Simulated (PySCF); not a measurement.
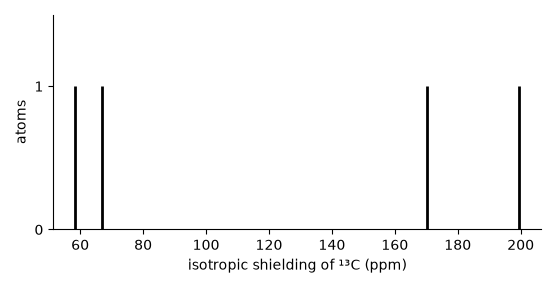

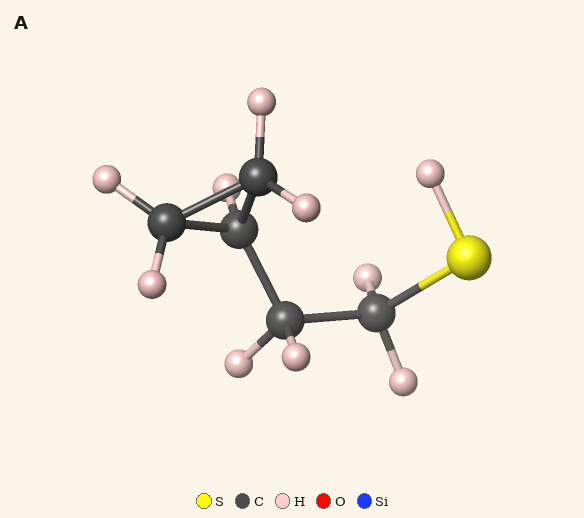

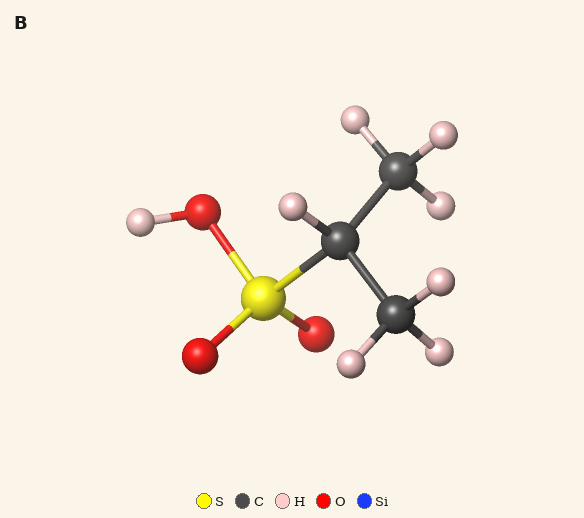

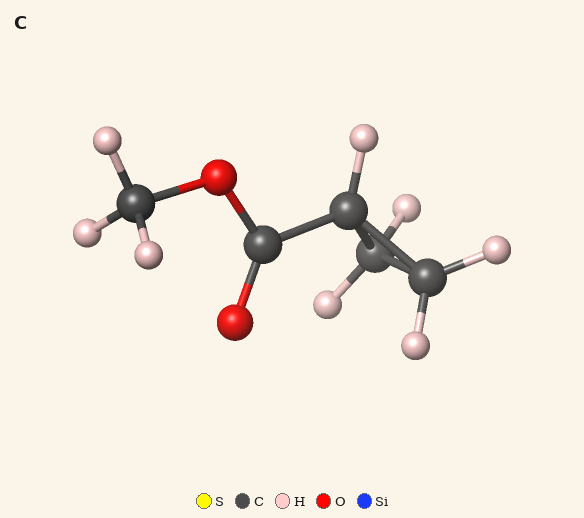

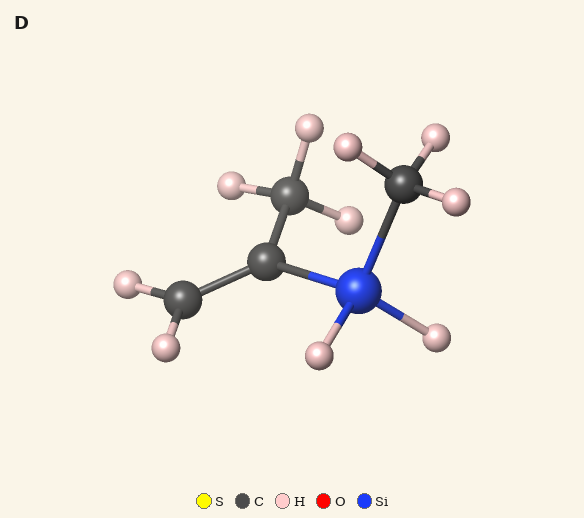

The sticks are computed shieldings of one of the molecules, for one fixed geometry (PBE0-D3(BJ)/def2-SVP) with near-equal lines merged to their mean. Low shielding means a high chemical shift. Method: GIAO PBE0/6-31G* NMR shielding, non-relativistic, gas phase (PySCF 2.14.0).

Which molecule gives this pattern?

D, `C=C(C)[SiH2]C`. Its 4 C atoms give lines at 58.5, 66.9, 170.1, 199.5 ppm.

Run times: 4 timed runs behind this (PBE0/6-31G* NMR shielding; inputs of 15 to 16 atoms) needed 8 to 14 s of wall time each, on one thread (processor not recorded).
